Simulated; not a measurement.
# Short-range order in amorphous 92HfO₂–8Y₂O₃ (mol %)

Amorphous 92HfO₂–8Y₂O₃ (mol %) at 8.31 g/cm³. 79 atoms were melted at 5000 K with the pair potential of Pedone and co-workers (2006) and cooled to 300 K at 50 K/ps; then Hf took the place of Zr and Y took the place of Er. After that cell and atoms were relaxed with PBE, which took the density from 7.93 to 8.31 g/cm³. g(r) compares the number of pairs at each distance with that of a uniform spread of atoms; distances are smeared by 0.07 Å. Other pairs aren't drawn.

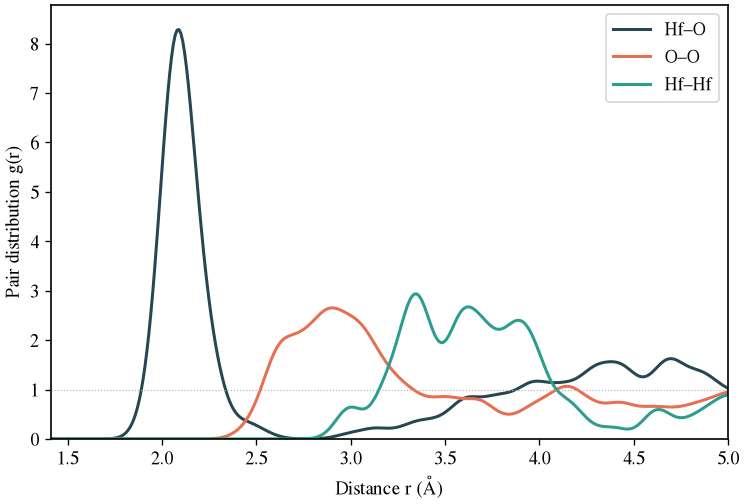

The Hf–O bonds average 2.13 Å, with a spread of 0.11 Å. Any cutoff between 2.56 and 2.97 Å counts the same neighbours: 6.09 for each Hf atom on average. The curves end at 5.0 Å, half the width of the periodic box.

Unless a measurement is named, the values are calculated.

Run time: 12 min on 4 threads of Arm Neoverse N1, shared host (cell relaxation, PBE, Y4Hf23O52, 79 atoms, k-mesh 1×1×1, cutoff 420 eV).
